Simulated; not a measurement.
C₈N: geometry relaxation (part 1 of 3)

System: C₈N (slab, 9 atoms in the cell).
Method: DFT PBE+D3(BJ), scalar-relativistic, plane waves, PAW, PAW set soft_1, spin-polarised.

The input holds or restrains some coordinates. Forces given for the steps count only the free coordinates. Figures and captions count atoms from 1; the log counts them from 0 in places.

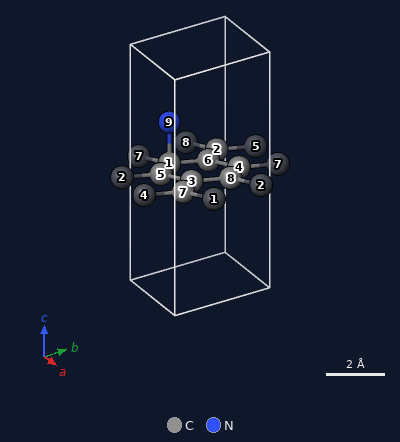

Figure 1. The input geometry (ball-and-stick view of the cell of the calculation, with the vacuum cut short, seen slightly off an axis; neighbours outside the cell are drawn fainter; atoms are numbered from 1 in the order of the input). An atom can appear more than once, as a periodic image. Near neighbours in the periodic cell (some may lie outside the picture): C has 3 C at 1.42 Å and 1 N at 1.48 Å; C has 3 C at 1.42 Å; N has 1 C at 1.48 Å.

## Summary

```csv
quantity,value
outcome,converged under the restraints of the input
electrons treated,37
free energy,−2386.7249 eV
"work function, top face",6.04 eV
"work function, bottom face",4.14 eV
Fermi energy,−2.255 eV
gap on the k-point mesh,none (metallic)
net moment of the cell,1.00 μB
integrated absolute moment,1.73 μB
final volume,326.44 Å³
work function (upper face),6.04 eV
"largest force (length of the vector) at the end, held atoms and coordinates included",1.979 eV/Å
hardware,"1 thread of Intel Xeon (Sapphire Rapids), 32 GiB of memory available, shared host"
wall time,53 s
peak memory,0.57 GiB
```

## The input
```yaml
crystal:
  lattice:
    - [4.9314011571, 0.0, 0.0]
    - [-2.4657005786, 4.2707186783, 0.0]
    - [0.0, 0.0, 15.5]
  atoms:
    - { symbol: C, position: [0.1666666667, 0.3333333333, 0.2580645161] }
    - { symbol: C, position: [0.1666666667, 0.8333333333, 0.2580645161] }
    - { symbol: C, position: [0.6666666667, 0.3333333333, 0.2580645161] }
    - { symbol: C, position: [0.6666666667, 0.8333333333, 0.2580645161] }
    - { symbol: C, position: [0.3333333333, 0.1666666667, 0.2580645161] }
    - { symbol: C, position: [0.3333333333, 0.6666666667, 0.2580645161] }
    - { symbol: C, position: [0.8333333333, 0.1666666667, 0.2580645161] }
    - { symbol: C, position: [0.8333333333, 0.6666666667, 0.2580645161] }
    - { symbol: "N", position: [0.1666666667, 0.3333333333, 0.3535483871], spin: 3.0 }
basis:
  ecutwfc: 420
kpoints:
  mp_grid: { grid: [6, 6, 1] }
hamiltonian:
  xc: pbe
  pseudopotentials: { kind: paw, paw: { folder: soft_1 } }
  dispersion: d3bj
scf:
  occupations: { method: gaussian, width: 0.1 }
output:
  forces: true
  eigenvalues: true
  populations: true
magnetization:
  spin_polarized: true
relax:
  adjacent_minimum: "off"
  f_tol: 0.025
  max_steps: 16
  constraints: [{ sites: [0, 1, 2, 3, 4, 5, 6, 7] }, { sites: [8], fix: xy }]
efield:
  axis: 3
  dipole_correction: true
  ramp_width: 0.04
```

Command:
```bash
dft run input.yaml --threads 1 --pin off --max-ram 3072MiB --backend cpu --events-out ev --progress --plain --runs-dir out
```

## Output
```
Engine: dft, x86_64-unknown-linux-gnu
Pseudopotentials: kind: paw
Pseudopotential: C, paw, valence charge 4, recommended cutoff 420 eV (normal), [file]
Pseudopotential: N, paw, valence charge 5, recommended cutoff 420 eV (normal), [file]
Functional definition: PBE
  parameter kappa = 0.804
  parameter beta = 0.06672455060314922
  exchange = pbe_x(kappa = kappa, mu = beta*pi^2/3)
  correlation = pbe_c(beta = beta)
Crystal: 9 atoms, lattice volume = 326.440 Å³
Basis set: ecut = 420 eV, 6429 PW (Γ), exchange–correlation on 72×72×216 points (8 copies of the dense FFT grid, shifted against one another)
Bands: 29, of which v1, the nominal top of the filled ones, is band 19 counted from 1 (18 counted from 0)
Symmetry: 6 space group operations
k-points: 7 of 36 (time reversal used)
Non-local potential: C, projectors of the file, l = 0: 2, l = 1: 2, l = 2: 1
Non-local potential: N, projectors of the file, l = 0: 2, l = 1: 2, l = 2: 1
PAW form: soft (Blöchl's): semilocal exchange-correlation on the pseudo side does not see the compensation charge
PAW one-centre angular grid: C, 110 points (default); XC on 64 Gauss nodes
PAW one-centre angular grid: N, 110 points (default); XC on 64 Gauss nodes
Initial density: superposition of atomic densities (neutral atoms: chi_scale 0, normalization atom)
Starting moments: Σ|m| = 3 μB on 1 of 9 sites
Initial wavefunctions: pseudopotential atomic-orbital guess
Functional: x = pbe(κ = 0.804, μ = 0.2195149727645171), c = pbe(β = 0.06672455060314922)
SCF iter   1: F=—  HF=-2389.799291 eV  |F-HF|=—  |Δ(HF+E_count)|=         —  Δρ=3.58e-2 (↑3.58e-2 ↓3.57e-2)  dr2=1.11e1  dr2_m=1.09e0  M=1.421 μB ∫|m|=1.990 μB  β_m=0.30  ethr=3.10e-3  p=0.000 e·Å  D=2.14e-7 V/Å  ΔV_dip=-0.00 eV  dr2_dipole=2.86e-3  V_vac-E_F(+/−)=7.70/7.70 eV  ⟨swp⟩=9.2  Hψ=2516  notcnv=0  defer=15
efield: sawtooth ramp at fractional position 0.7858 (placed from the atoms, in the widest stretch of the axis that holds none; the zero of the levels goes with the place), width 0.0400; the density the first Hamiltonian is built on has a dipole p = 0.000 e·Å; the dipole correction subtracts the counter field D = 2.14e-7 V/Å, which shifts the + side's vacuum level by -0.00 eV against the − side's; the planar-averaged density in the ramp window peaks in size at 1.2e-6 e/Å³
preconditioner: auto → LDOS  [metal: Δε(μ)=0.101 eV  Ē_g=15.843 eV  σ=0.100 eV  W_gap=0.46  n_scr=38 (ndim 8)  ℏωp=12.5 eV  f_vac=0.691  D(μ)=1.84/eV (n_scr^D=4)]
spin=Collinear: LDOS preconditioning applied to the charge; magnetization (m = ρ↑ − ρ↓) channel mixes plain (no charge-response kernel on spin).
SCF iter   2: F=—  HF=-2387.653181 eV  |F-HF|=—  |Δ(HF+E_count)|=    2.15e0  Δρ=2.56e-2 (↑2.50e-2 ↓2.56e-2)  dr2=4.61e0  dr2_m=7.54e-1  M=1.176 μB ∫|m|=1.958 μB  β_m=0.30  ethr=3.10e-3  p=-0.056 e·Å  D=-3.12e-2 V/Å  ΔV_dip=0.48 eV  dr2_dipole=2.35e-5  V_vac-E_F(+/−)=7.00/6.51 eV  ⟨swp⟩=2.1  Hψ=825  notcnv=0  defer=72  κ⁻¹=1.0e0(r=1)
SCF iter   3: F=—  HF=-2386.158847 eV  |F-HF|=—  |Δ(HF+E_count)|=    1.49e0  Δρ=1.42e-2 (↑1.34e-2 ↓1.42e-2)  dr2=1.10e-1  dr2_m=5.28e-1  M=1.054 μB ∫|m|=1.835 μB  β_m=0.30  ethr=3.10e-3  p=-0.170 e·Å  D=-9.41e-2 V/Å  ΔV_dip=1.46 eV  dr2_dipole=1.90e-3  V_vac-E_F(+/−)=5.80/4.35 eV  ⟨swp⟩=4.4  Hψ=1116  notcnv=0  defer=58  κ⁻¹=3.7e-3(r=2)
SCF iter   4: F=—  HF=-2386.390568 eV  |F-HF|=—  |Δ(HF+E_count)|=   2.32e-1  Δρ=1.09e-2 (↑1.00e-2 ↓1.09e-2)  dr2=3.01e-2  dr2_m=3.21e-1  M=1.028 μB ∫|m|=1.791 μB  β_m=0.30  ethr=2.98e-4  p=-0.188 e·Å  D=-1.04e-1 V/Å  ΔV_dip=1.61 eV  dr2_dipole=1.92e-3  V_vac-E_F(+/−)=5.78/4.16 eV  ⟨swp⟩=2.9  Hψ=790  notcnv=0  defer=51  κ⁻¹=1.3e-3(r=3)
SCF iter   5: F=—  HF=-2386.515453 eV  |F-HF|=—  |Δ(HF+E_count)|=   1.25e-1  Δρ=8.57e-3 (↑7.68e-3 ↓8.57e-3)  dr2=2.05e-2  dr2_m=1.94e-1  M=1.007 μB ∫|m|=1.768 μB  β_m=0.30  ethr=8.14e-5  p=-0.194 e·Å  D=-1.08e-1 V/Å  ΔV_dip=1.67 eV  dr2_dipole=1.63e-3  V_vac-E_F(+/−)=5.84/4.17 eV  ⟨swp⟩=2.1  Hψ=598  notcnv=0  defer=51  κ⁻¹=7.2e-5(r=4)
SCF iter   6: F=—  HF=-2386.587067 eV  |F-HF|=—  |Δ(HF+E_count)|=   7.16e-2  Δρ=6.25e-3 (↑6.25e-3 ↓6.22e-3)  dr2=1.28e-3  dr2_m=1.16e-1  M=1.004 μB ∫|m|=1.765 μB  β_m=0.30  ethr=5.55e-5  p=-0.213 e·Å  D=-1.18e-1 V/Å  ΔV_dip=1.83 eV  dr2_dipole=5.68e-5  V_vac-E_F(+/−)=5.91/4.08 eV  ⟨swp⟩=3.1  Hψ=725  notcnv=0  defer=51  κ⁻¹=2.4e-5(r=5)
SCF iter   7: F=—  HF=-2386.623477 eV  |F-HF|=—  |Δ(HF+E_count)|=   3.64e-2  Δρ=5.05e-3 (↑4.78e-3 ↓5.05e-3)  dr2=1.47e-3  dr2_m=7.22e-2  M=1.000 μB ∫|m|=1.748 μB  β_m=1.20  ethr=3.46e-6  p=-0.210 e·Å  D=-1.17e-1 V/Å  ΔV_dip=1.81 eV  dr2_dipole=1.01e-4  V_vac-E_F(+/−)=5.94/4.13 eV  ⟨swp⟩=2.3  Hψ=734  notcnv=0  defer=53
Mixer restart at iter 7: flushing history
spin-set hold released at iteration 7 (site moments contracting): the magnetisation degrees of freedom join the quasi-Newton model from the next iteration; the mixer history was flushed
SCF iter   8: F=—  HF=-2386.671361 eV  |F-HF|=—  |Δ(HF+E_count)|=   4.79e-2  Δρ=1.18e-3 (↑6.13e-4 ↓1.18e-3)  dr2=7.61e-3  dr2_m=1.96e-3  M=1.000 μB ∫|m|=1.723 μB  β_m=0.33  ethr=3.46e-6  p=-0.211 e·Å  D=-1.17e-1 V/Å  ΔV_dip=1.82 eV  dr2_dipole=6.49e-4  V_vac-E_F(+/−)=6.04/4.22 eV  ⟨swp⟩=3.0  Hψ=866  notcnv=0  defer=53
density mixer auto → msr1: a metal under ldos (density of states about μ 0.48 of a free-electron gas's, 38 screened modes)
SCF iter   9: F=—  HF=-2386.676416 eV  |F-HF|=—  |Δ(HF+E_count)|=   5.06e-3  Δρ=8.52e-4 (↑4.94e-4 ↓8.52e-4)  dr2=3.19e-3  dr2_m=1.15e-3  M=1.000 μB ∫|m|=1.720 μB  β_m=0.66  ethr=3.46e-6  p=-0.214 e·Å  D=-1.19e-1 V/Å  ΔV_dip=1.84 eV  dr2_dipole=2.46e-4  V_vac-E_F(+/−)=6.05/4.21 eV  ⟨swp⟩=2.4  Hψ=647  notcnv=0  defer=53
SCF iter  10: F=—  HF=-2386.682689 eV  |F-HF|=—  |Δ(HF+E_count)|=   6.27e-3  Δρ=1.46e-4 (↑1.46e-4 ↓1.39e-4)  dr2=5.75e-5  dr2_m=5.04e-5  M=1.000 μB ∫|m|=1.709 μB  β_m=0.72  ethr=3.46e-6  p=-0.219 e·Å  D=-1.21e-1 V/Å  ΔV_dip=1.88 eV  dr2_dipole=5.04e-6  V_vac-E_F(+/−)=6.09/4.21 eV  ⟨swp⟩=2.6  Hψ=630  notcnv=0  defer=53
SCF iter  11: F=—  HF=-2386.682792 eV  |F-HF|=—  |Δ(HF+E_count)|=   1.04e-4  Δρ=6.01e-5 (↑6.01e-5 ↓5.50e-5)  dr2=6.17e-6  dr2_m=8.60e-6  M=1.000 μB ∫|m|=1.707 μB  β_m=0.80  ethr=4.22e-8  p=-0.220 e·Å  D=-1.22e-1 V/Å  ΔV_dip=1.89 eV  dr2_dipole=2.87e-7  V_vac-E_F(+/−)=6.09/4.20 eV  ⟨swp⟩=19.0  Hψ=3130  notcnv=0
SCF iter  12: F=—  HF=-2386.682810 eV  |F-HF|=—  |Δ(HF+E_count)|=   1.80e-5  Δρ=2.52e-5 (↑1.45e-5 ↓2.52e-5)  dr2=1.18e-6  dr2_m=1.05e-6  M=1.000 μB ∫|m|=1.705 μB  β_m=0.90  ethr=1.67e-8  p=-0.220 e·Å  D=-1.22e-1 V/Å  ΔV_dip=1.89 eV  dr2_dipole=8.38e-8  V_vac-E_F(+/−)=6.09/4.21 eV  ⟨swp⟩=10.8  Hψ=2122  notcnv=0
SCF iter  13: F=-2386.682812 eV  HF=-2386.682812 eV  |F-HF|=1.48e-7  |Δ(HF+E_count)|=   1.36e-6  Δρ=8.15e-6 (↑7.12e-6 ↓8.15e-6)  dr2=2.07e-7  dr2_m=1.50e-7  M=1.000 μB ∫|m|=1.704 μB  ethr=3.19e-9  p=-0.220 e·Å  D=-1.22e-1 V/Å  ΔV_dip=1.89 eV  dr2_dipole=1.28e-8  V_vac-E_F(+/−)=6.10/4.21 eV  ⟨swp⟩=6.9  Hψ=1592  notcnv=0
SCF 1 converged in 13 iterations: F = -2386.682812 eV  dr2 = 2.07e-7
  greatest PAW one-centre occupation: 0.855 electrons in one spin orbital (limit 2), on the N atom at site 8 (counted from 0), in its partial waves of l = 0
relax step   1: F+E_penalty+E_count = -2386.68281188 eV  Δ(F+E_penalty+E_count) = +0.000e0 eV  max|allowed force component| = 1.263e0 eV/Å  Δτ_max = 0.0000 Å  (13 SCF iters, dr2 threshold 1.56e-5 eV, accepted)
Initial density: handed on by an earlier stage of this run
Starting moments: Σ|m| = 3 μB on 1 of 9 sites; this step starts from the density that it was given
Initial wavefunctions: those handed on with the density
iter 1 solved again at ethr=2.05e-5 eV; its pass at ethr=3.10e-3 eV (dr2=7.57e-3 eV) is discarded
SCF iter   1: F=—  HF=-2386.701729 eV  |F-HF|=—  |Δ(HF+E_count)|=         —  Δρ=1.38e-3 (↑1.14e-3 ↓1.38e-3)  dr2=7.50e-3  dr2_m=3.10e-3  M=1.000 μB ∫|m|=1.717 μB  β_m=1.20  ethr=2.05e-5  p=-0.220 e·Å  D=-1.22e-1 V/Å  ΔV_dip=1.89 eV  dr2_dipole=1.93e-4  V_vac-E_F(+/−)=6.06/4.17 eV  ⟨swp⟩=2.3  Hψ=1337  notcnv=0  defer=63
efield: sawtooth ramp at fractional position 0.7858 (handed on by an earlier solve), width 0.0400; the density the first Hamiltonian is built on has a dipole p = -0.220 e·Å; the dipole correction subtracts the counter field D = -1.22e-1 V/Å, which shifts the + side's vacuum level by +1.89 eV against the − side's; the planar-averaged density in the ramp window peaks in size at 1.2e-6 e/Å³
preconditioner: auto → Resta (q_TF=auto, 1.898 Å⁻¹)  ε∞=1.8  [insulator: Δε(μ)=0.189 eV  Ē_g=14.363 eV  σ=0.100 eV  W_gap=0.59  n_scr=38 (ndim 8)  ℏωp=12.5 eV  f_vac=0.716  D(μ)=1.02/eV (n_scr^D=2)  ε∞_Penn≈1.8  vacuum switching on, ρ_ref=1.5e-2 e/Å³]
spin=Collinear: Resta preconditioning applied to the charge; magnetization (m = ρ↑ − ρ↓) channel mixes plain (no charge-response kernel on spin).
SCF iter   2: F=—  HF=-2386.704818 eV  |F-HF|=—  |Δ(HF+E_count)|=   3.09e-3  Δρ=4.30e-4 (↑4.14e-4 ↓4.30e-4)  dr2=3.09e-3  dr2_m=6.44e-5  M=1.000 μB ∫|m|=1.708 μB  β_m=1.20  ethr=2.03e-5  p=-0.215 e·Å  D=-1.19e-1 V/Å  ΔV_dip=1.85 eV  dr2_dipole=3.74e-4  V_vac-E_F(+/−)=6.06/4.21 eV  ⟨swp⟩=2.0  Hψ=566  notcnv=0  defer=63  κ⁻¹=1.0e0(r=1)
density mixer auto → broyden: gapped, with many states about μ (density of states about μ 0.50 of a free-electron gas's, 38 screened modes)
SCF iter   3: F=—  HF=-2386.704519 eV  |F-HF|=—  |Δ(HF+E_count)|=   2.98e-4  Δρ=2.58e-4 (↑2.41e-4 ↓2.58e-4)  dr2=3.00e-4  dr2_m=5.44e-6  M=1.000 μB ∫|m|=1.709 μB  β_m=1.20  ethr=8.36e-6  p=-0.220 e·Å  D=-1.22e-1 V/Å  ΔV_dip=1.89 eV  dr2_dipole=5.11e-7  V_vac-E_F(+/−)=6.07/4.19 eV  ⟨swp⟩=2.1  Hψ=393  notcnv=0  defer=63  κ⁻¹=2.4e-2(r=2)
SCF iter   4: F=—  HF=-2386.704496 eV  |F-HF|=—  |Δ(HF+E_count)|=   2.33e-5  Δρ=1.42e-4 (↑1.42e-4 ↓1.41e-4)  dr2=8.49e-5  dr2_m=9.68e-7  M=1.000 μB ∫|m|=1.709 μB  β_m=1.20  ethr=2.69e-7  p=-0.220 e·Å  D=-1.22e-1 V/Å  ΔV_dip=1.89 eV  dr2_dipole=1.17e-6  V_vac-E_F(+/−)=6.08/4.19 eV  ⟨swp⟩=11.9  Hψ=2384  notcnv=0  κ⁻¹=3.5e-3(r=3)
SCF iter   5: F=-2386.704510 eV  HF=-2386.704506 eV  |F-HF|=4.94e-6  |Δ(HF+E_count)|=   9.54e-6  Δρ=5.31e-5 (↑5.27e-5 ↓5.31e-5)  dr2=1.08e-5  dr2_m=1.41e-7  M=1.000 μB ∫|m|=1.710 μB  ethr=2.29e-7  p=-0.221 e·Å  D=-1.22e-1 V/Å  ΔV_dip=1.90 eV  dr2_dipole=1.92e-7  V_vac-E_F(+/−)=6.08/4.19 eV  ⟨swp⟩=8.9  Hψ=1758  notcnv=0
SCF 2 converged in 5 iterations: F = -2386.704510 eV  dr2 = 1.08e-5
relax step   2: F+E_penalty+E_count = -2386.70451049 eV  Δ(F+E_penalty+E_count) = -2.170e-2 eV  max|allowed force component| = 8.407e-1 eV/Å  Δτ_max = 0.0207 Å  (5 SCF iters, dr2 threshold 9.97e-5 eV, accepted)
SCF iter   1: F=—  HF=-2386.712095 eV  |F-HF|=—  |Δ(HF+E_count)|=         —  Δρ=2.73e-3 (↑2.41e-3 ↓2.73e-3)  dr2=3.12e-2  dr2_m=1.29e-2  M=1.000 μB ∫|m|=1.739 μB  β_m=1.20  ethr=8.61e-4  p=-0.221 e·Å  D=-1.22e-1 V/Å  ΔV_dip=1.90 eV  dr2_dipole=9.52e-4  V_vac-E_F(+/−)=6.01/4.11 eV  ⟨swp⟩=2.4  Hψ=933  notcnv=0  defer=64
efield: sawtooth ramp at fractional position 0.7858 (handed on by an earlier solve), width 0.0400; the density the first Hamiltonian is built on has a dipole p = -0.221 e·Å; the dipole correction subtracts the counter field D = -1.22e-1 V/Å, which shifts the + side's vacuum level by +1.90 eV against the − side's; the planar-averaged density in the ramp window peaks in size at 1.1e-6 e/Å³
preconditioner: auto → Resta (q_TF=auto, 1.898 Å⁻¹)  ε∞=1.8  [insulator: Δε(μ)=0.223 eV  Ē_g=14.297 eV  σ=0.100 eV  W_gap=0.70  n_scr=38 (ndim 8)  ℏωp=12.5 eV  f_vac=0.715  D(μ)=1.12/eV (n_scr^D=2)  ε∞_Penn≈1.8  vacuum switching on, ρ_ref=1.5e-2 e/Å³]
spin=Collinear: Resta preconditioning applied to the charge; magnetization (m = ρ↑ − ρ↓) channel mixes plain (no charge-response kernel on spin).
SCF iter   2: F=—  HF=-2386.725720 eV  |F-HF|=—  |Δ(HF+E_count)|=   1.36e-2  Δρ=9.39e-4 (↑8.43e-4 ↓9.39e-4)  dr2=1.45e-2  dr2_m=2.66e-4  M=1.000 μB ∫|m|=1.719 μB  β_m=1.20  ethr=8.42e-5  p=-0.210 e·Å  D=-1.16e-1 V/Å  ΔV_dip=1.80 eV  dr2_dipole=1.75e-3  V_vac-E_F(+/−)=6.01/4.21 eV  ⟨swp⟩=2.1  Hψ=797  notcnv=0  defer=61  κ⁻¹=1.0e0(r=1)
density mixer auto → broyden: gapped, with many states about μ (density of states about μ 0.51 of a free-electron gas's, 38 screened modes)
SCF iter   3: F=—  HF=-2386.724358 eV  |F-HF|=—  |Δ(HF+E_count)|=   1.36e-3  Δρ=5.46e-4 (↑4.91e-4 ↓5.46e-4)  dr2=1.21e-3  dr2_m=2.75e-5  M=1.000 μB ∫|m|=1.724 μB  β_m=1.20  ethr=3.91e-5  p=-0.219 e·Å  D=-1.22e-1 V/Å  ΔV_dip=1.89 eV  dr2_dipole=6.91e-7  V_vac-E_F(+/−)=6.04/4.15 eV  ⟨swp⟩=1.8  Hψ=388  notcnv=0  defer=61  κ⁻¹=2.3e-2(r=2)
SCF iter   4: F=—  HF=-2386.724311 eV  |F-HF|=—  |Δ(HF+E_count)|=   4.71e-5  Δρ=3.09e-4 (↑3.09e-4 ↓2.98e-4)  dr2=3.65e-4  dr2_m=4.02e-6  M=1.000 μB ∫|m|=1.724 μB  β_m=1.20  ethr=3.26e-6  p=-0.220 e·Å  D=-1.22e-1 V/Å  ΔV_dip=1.89 eV  dr2_dipole=4.40e-6  V_vac-E_F(+/−)=6.05/4.15 eV  ⟨swp⟩=2.4  Hψ=532  notcnv=0  defer=61  κ⁻¹=3.0e-3(r=3)
SCF iter   5: F=—  HF=-2386.724374 eV  |F-HF|=—  |Δ(HF+E_count)|=   6.36e-5  Δρ=1.13e-4 (↑1.11e-4 ↓1.13e-4)  dr2=4.56e-5  dr2_m=6.72e-7  M=1.000 μB ∫|m|=1.726 μB  β_m=1.20  ethr=9.86e-7  p=-0.222 e·Å  D=-1.23e-1 V/Å  ΔV_dip=1.90 eV  dr2_dipole=1.16e-6  V_vac-E_F(+/−)=6.05/4.15 eV  ⟨swp⟩=2.4  Hψ=525  notcnv=0  defer=61  κ⁻¹=3.3e-4(r=4)
SCF iter   6: F=-2386.724407 eV  HF=-2386.724404 eV  |F-HF|=3.54e-6  |Δ(HF+E_count)|=   2.94e-5  Δρ=3.35e-5 (↑3.35e-5 ↓3.16e-5)  dr2=4.34e-6  dr2_m=1.33e-7  M=1.000 μB ∫|m|=1.728 μB  ethr=1.19e-7  p=-0.221 e·Å  D=-1.23e-1 V/Å  ΔV_dip=1.90 eV  dr2_dipole=1.82e-7  V_vac-E_F(+/−)=6.05/4.15 eV  ⟨swp⟩=14.8  Hψ=2370  notcnv=0
SCF 3 converged in 6 iterations: F = -2386.724407 eV  dr2 = 4.34e-6
  greatest PAW one-centre occupation: 0.856 electrons in one spin orbital (limit 2), on the N atom at site 8 (counted from 0), in its partial waves of l = 0
relax step   3: F+E_penalty+E_count = -2386.72440721 eV  Δ(F+E_penalty+E_count) = -1.990e-2 eV  max|allowed force component| = 1.170e-1 eV/Å  Δτ_max = 0.0426 Å  (6 SCF iters, dr2 threshold 4.42e-5 eV, accepted)
```
